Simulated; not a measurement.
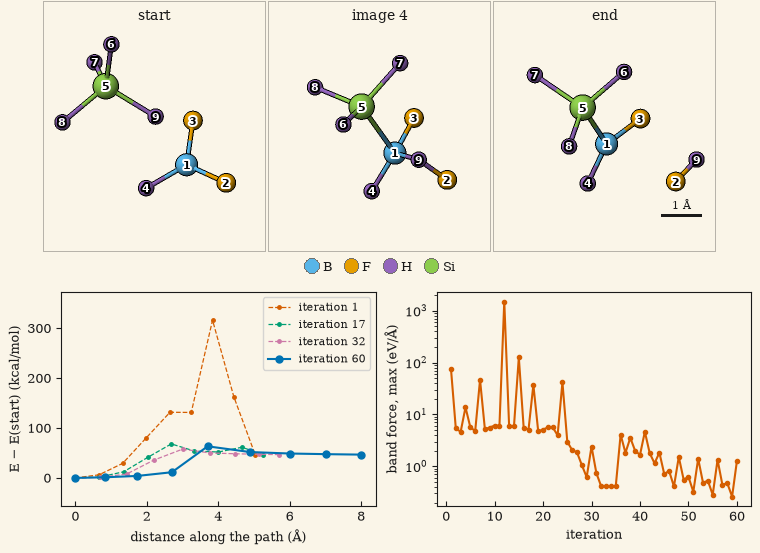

A nudged-elastic-band calculation for BSiH5F2, made up at the start of BHF$_{2}$ and SiH$_{4}$. Images are numbered from 0 (start) to 8 (end). The plot follows the band through its iterations. Style: ball-and-stick. Shown from a free direction.

These are results of an electronic-structure code, RKS PBE0-D4/6-31G*, not measurements. Set-up: 7 movable images; climbing image; force threshold 0.03 eV/Å; iteration limit 60; optimiser L-BFGS; largest step 0.5 Å; starting path through a guess of the saddle point.

> Did the band converge, and can the barrier be trusted?

The result isn't final. The band hadn't converged when the run stopped after 60 iterations. The largest component of the band force went from 77 to 1.3 eV/Å. The barrier read from it is provisional: over the last two iterations the highest image moved from 63.0 kcal/mol to 63.4 kcal/mol. The step length is far from the usual. The first iteration put the highest image at 316.2 kcal/mol. Forward barrier 63.4 kcal/mol, backward barrier 16.6 kcal/mol, with image 4 at the top; the reaction energy is +46.7 kcal/mol.

Limits of the set-up: the start holds two separate molecules, 2.8 Å apart at their closest, whose relative position is a soft coordinate.

Cost: 9.8 min on 2 threads of Arm Neoverse V1, with other jobs on the host, peak memory 0.18 GiB.
